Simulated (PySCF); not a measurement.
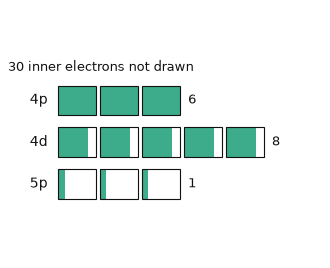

The outer shells of the nominal configuration: a box for each of the 2l + 1 orbitals, shaded by the share of the shell that is filled, with the electron count at the right.

Atomic calculation for Pd⁺

Pd⁺, configuration 1s2 2s2 2p6 3s2 3p6 3d10 4s2 4p6 4d8 5p1, multiplicity 4. Computed at this level: unrestricted HF, ANO-RCC-VTZP, spin-free X2C-1e, Gaussian nucleus (PySCF).

### Results in brief

```tsv
quantity	value
outcome	converged
total energy	−5042.0770 hartree
⟨S²⟩	3.754
⟨L²⟩	14.06
SCF iterations	8
hardware	1 CPU thread, shared host
CPU time	5 s (integrals apart)
```

### Remarks

Radii and densities are those of the two-component orbitals, without the picture-change correction, so the innermost s shells come out slightly too small (about 1 % for 1s near Z = 40, more for heavier atoms). This is not the ground configuration of the species. ⟨L²⟩ departs from that of the intended term, so the determinant mixes terms. Limits: unstable response matrix: no polarizability.

### Input
```python
from pyscf import gto, scf, dft, mp, cc
import basis_set_exchange as bse
mol = gto.M(atom="Pd 0 0 0", charge=1, spin=3, symmetry="D2h",
            basis=gto.basis.parse(bse.get_basis("ANO-RCC-VTZP", elements=["Pd"], fmt="nwchem")),
            nucmod="G")
mf = scf.UHF(mol).sfx2c1e()
mf.irrep_nelec = {'Ag': (8, 6), 'B1g': (2, 2), 'B2g': (2, 2), 'B3g': (2, 2), 'B1u': (3, 3), 'B2u': (4, 3), 'B3u': (3, 3)}
mf.kernel()
```

The script is an equivalent of what the driver set up; the driver started from orbitals of its own, so the log can be shorter than this script's would be, and it computed the properties (radii, ⟨L²⟩, response) afterwards. It held the occupations shell by shell, which the script's counts by irreducible representation don't always enforce.

### Log (extracts)
```
damping factor = 0
level_shift factor = 0
DIIS = <class 'pyscf.scf.diis.CDIIS'>
diis_start_cycle = 1
diis_space = 10
diis_damp = 0
SCF conv_tol = 1e-09
SCF conv_tol_grad = None
number electrons alpha = 24  beta = 21
cycle= 1 E= -5042.07659133089  delta_E= -0.00919  |g|= 0.0387  |ddm|= 0.0597
cycle= 2 E= -5042.07698122883  delta_E= -0.00039  |g|= 0.00864  |ddm|= 0.0148
cycle= 3 E= -5042.07701583513  delta_E= -3.46e-05  |g|= 0.002  |ddm|= 0.0073
cycle= 4 E= -5042.07701904174  delta_E= -3.21e-06  |g|= 0.000996  |ddm|= 0.00202
cycle= 5 E= -5042.07702099786  delta_E= -1.96e-06  |g|= 0.000245  |ddm|= 0.00274
cycle= 6 E= -5042.07702112323  delta_E= -1.25e-07  |g|= 4.86e-05  |ddm|= 0.000772
cycle= 7 E= -5042.07702112656  delta_E= -3.34e-09  |g|= 9e-06  |ddm|= 0.000111
cycle= 8 E= -5042.07702112665  delta_E= -8.91e-11  |g|= 1.18e-06  |ddm|= 1.78e-05
converged SCF energy = -5042.07702112665  <S^2> = 3.7535812  2S+1 = 4.0017902
```

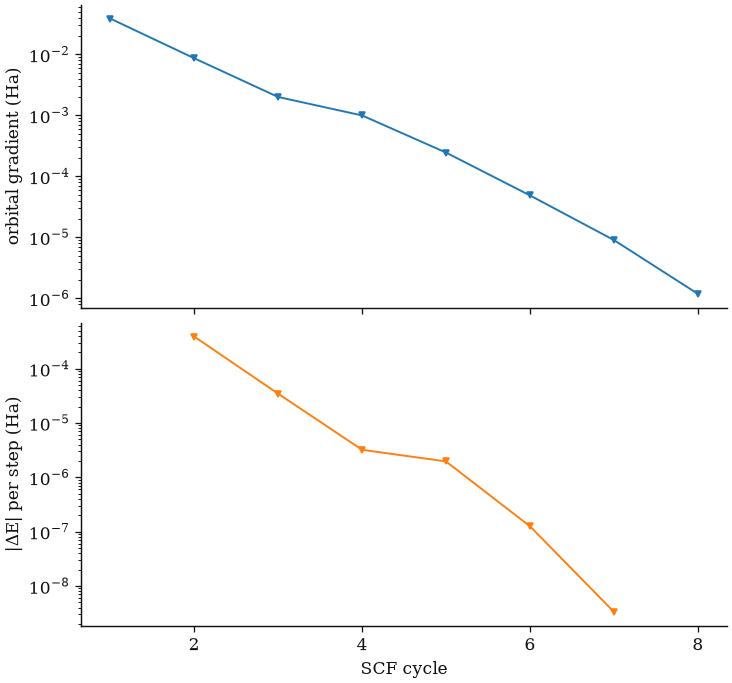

Convergence: orbital gradient and change of the energy from step to step (the smallest changes aren't drawn) against the SCF cycle. The residual falls at every step. It goes from 0.039 to 1.2×10⁻⁶ in 8 steps.

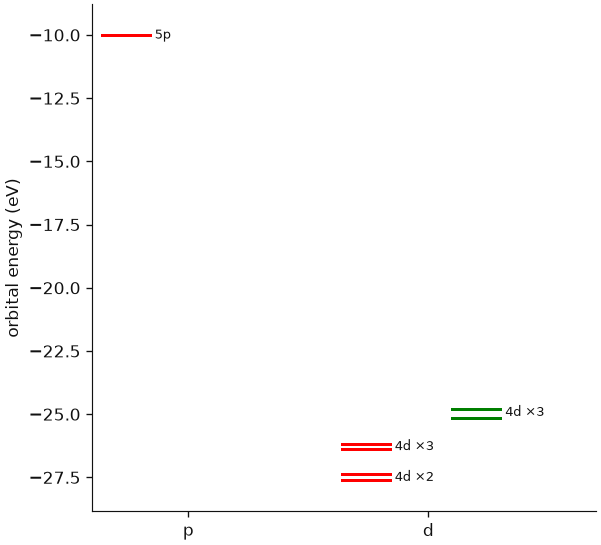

Orbital energies of the mean field, from the top down to −27.6 eV, by angular momentum, α spin at the left of each column and β at the right; ×n counts the orbitals under one label. The highest filled orbital is 5p α at −10.0 eV, the lowest empty one s α at −9.21 eV.

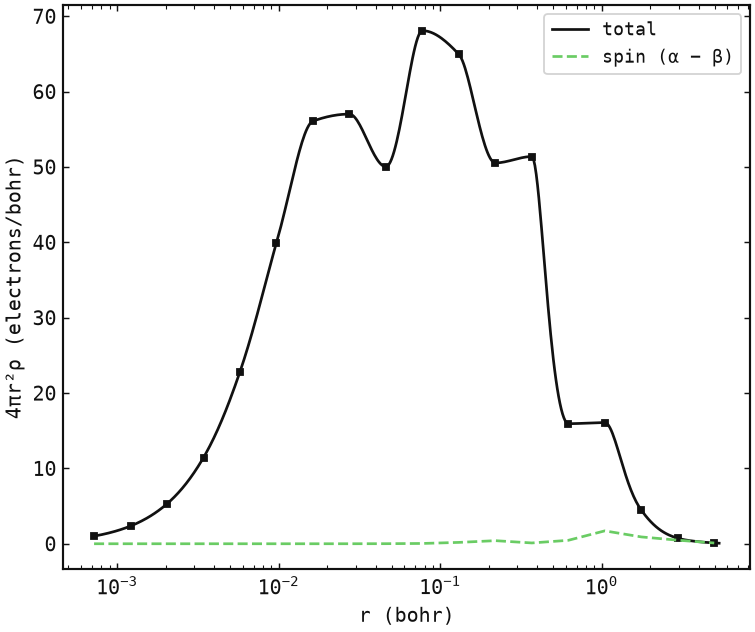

Spherically averaged radial density 4πr²ρ of the mean field and its spin part; markers are the stored points, which are sparse, and the line is a monotone interpolation between them. The largest stored value is 68.1 electrons/bohr at r = 0.078 bohr. Root-mean-square radii of the shells: 3s 0.403, 3p 0.406, 4s 1.01, 4p 1.11, 4d 1.51, 5p 3.55 bohr.
